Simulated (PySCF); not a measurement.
**Run report: CH$_{4}$FGeN, property calculation**

The run: property calculation of CH$_{4}$FGeN. Method and program: wB97X-V/ANO-RCC-MB, RKS, sfX2C (PySCF 2.14.0).

The geometry comes from this level: PBE0-D4/def2-TZVP.

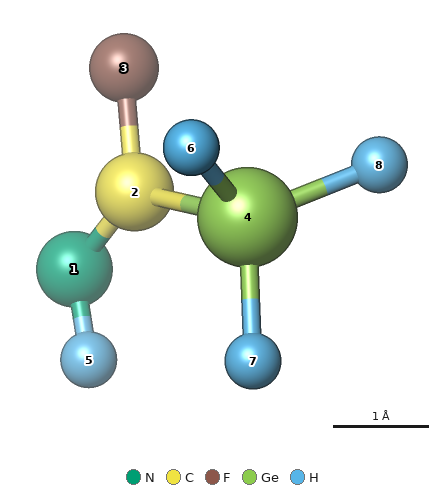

*The structure (ball-and-stick view, seen at a tilt; atoms are numbered from 1 in the order of the input). Sticks mark near contacts.*

Bond lengths as drawn: C–F 1.35 Å, C–Ge 1.98 Å, C–N 1.25 Å, Ge–H 1.53 Å and H–N 1.02 Å.

Summary

- outcome: converged
- total energy: −2293.586082 hartree
- basis functions: 37
- HOMO: −10.93 eV
- LUMO: 1.59 eV
- dipole moment: 3.13 D
- hardware: 1 thread of Arm Neoverse V1, 24 GiB of memory available, shared host
- wall time: 2.1 min
- peak memory: 0.28 GiB

Input (input.py)
```python
import numpy
from pyscf import gto, scf, dft, lo

molecule = gto.M(
    atom='start.xyz',
    max_memory=1860,
    basis='ano-rcc-mb',
    verbose=3,
)

mf = dft.RKS(molecule)
mf.xc = 'wb97x-v'
mf = mf.x2c()
mf.nlcgrids.level = 1
mf.conv_tol = 1e-10
mf.grids.level = 4
mf.kernel()
if not mf.converged:
    mf = mf.newton().run(mf.mo_coeff, mf.mo_occ)

e_final = mf.e_tot
print('E(%s) = %.9f' % ('WB97X-V', e_final))
dip = mf.dip_moment()
pop, q = mf.mulliken_pop()
quad = mf.quad_moment()
occ = mf.mo_coeff[:, mf.mo_occ > 0]
iaos = lo.vec_lowdin(lo.iao.iao(molecule, occ), mf.get_ovlp())
c = iaos.T @ mf.get_ovlp() @ occ
pop_iao, q_iao = scf.hf.mulliken_pop(lo.iao.reference_mol(molecule), (c * mf.mo_occ[mf.mo_occ > 0]) @ c.T, numpy.eye(c.shape[0]), verbose=0)
print('IAO charges', numpy.round(q_iao, 4))
```

File start.xyz
```
8
CH4FGeN
N      1.895900     0.222300    -0.348500
C      0.908100     0.027300     0.385600
F      1.137400    -0.127100     1.702400
Ge    -1.019900    -0.103800    -0.035500
H      1.617200     0.325400    -1.319900
H     -1.766200     1.006900     0.710300
H     -1.149700     0.071600    -1.553900
H     -1.530700    -1.479600     0.403700
```

Launch command:
```bash
OMP_NUM_THREADS=1 python input.py
```

What the program printed
```
converged SCF energy = -2293.5860819783
E(WB97X-V) = -2293.586081978
Dipole moment(X, Y, Z, Debye): -2.29103,  0.06194, -2.12474
 ** Mulliken pop  **
pop of  0 N 1s            2.00125
pop of  0 N 2s            1.62776
pop of  0 N 2px           1.48471
pop of  0 N 2py           1.11156
pop of  0 N 2pz           1.14588
pop of  1 C 1s            2.00095
pop of  1 C 2s            1.11586
pop of  1 C 2px           1.05589
pop of  1 C 2py           0.98685
pop of  1 C 2pz           0.71799
pop of  2 F 1s            2.00018
pop of  2 F 2s            1.93201
pop of  2 F 2px           1.94495
pop of  2 F 2py           1.89262
pop of  2 F 2pz           1.48850
pop of  3 Ge 1s           2.00000
pop of  3 Ge 2s           1.99994
pop of  3 Ge 3s           1.99886
pop of  3 Ge 4s           1.30275
pop of  3 Ge 2px          2.00000
pop of  3 Ge 2py          2.00000
pop of  3 Ge 2pz          2.00000
pop of  3 Ge 3px          2.00039
pop of  3 Ge 3py          2.00045
pop of  3 Ge 3pz          2.00045
pop of  3 Ge 4px          0.71921
pop of  3 Ge 4py          0.90485
pop of  3 Ge 4pz          0.87716
pop of  3 Ge 3dxy         1.99811
pop of  3 Ge 3dyz         1.99834
pop of  3 Ge 3dz^2        1.99680
pop of  3 Ge 3dxz         1.99893
pop of  3 Ge 3dx2-y2      1.99749
pop of  4 H 1s            0.72204
pop of  5 H 1s            0.98654
pop of  6 H 1s            1.00435
pop of  7 H 1s            0.98639
 ** Mulliken atomic charges  **
charge of    0N =     -0.37116
charge of    1C =      0.12246
charge of    2F =     -0.25826
charge of    3Ge =      0.20628
charge of    4H =      0.27796
charge of    5H =      0.01346
charge of    6H =     -0.00435
charge of    7H =      0.01361
Traceless quadrupole moment (Debye*A):

IAO charges [-0.2723  0.0597 -0.1807  0.2574  0.2124 -0.0207 -0.0353 -0.0206]
```

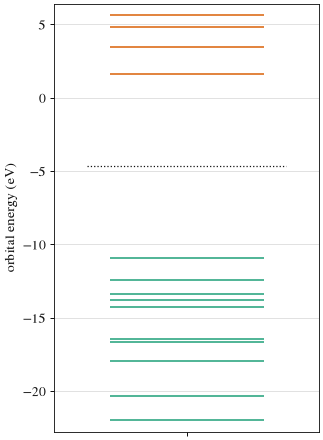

*Orbital energies near the frontier; the dotted line parts filled from empty levels, and levels within 0.02 eV of each other stand side by side.*

Highest filled −10.93 eV, lowest empty 1.59 eV, 12.52 eV apart.
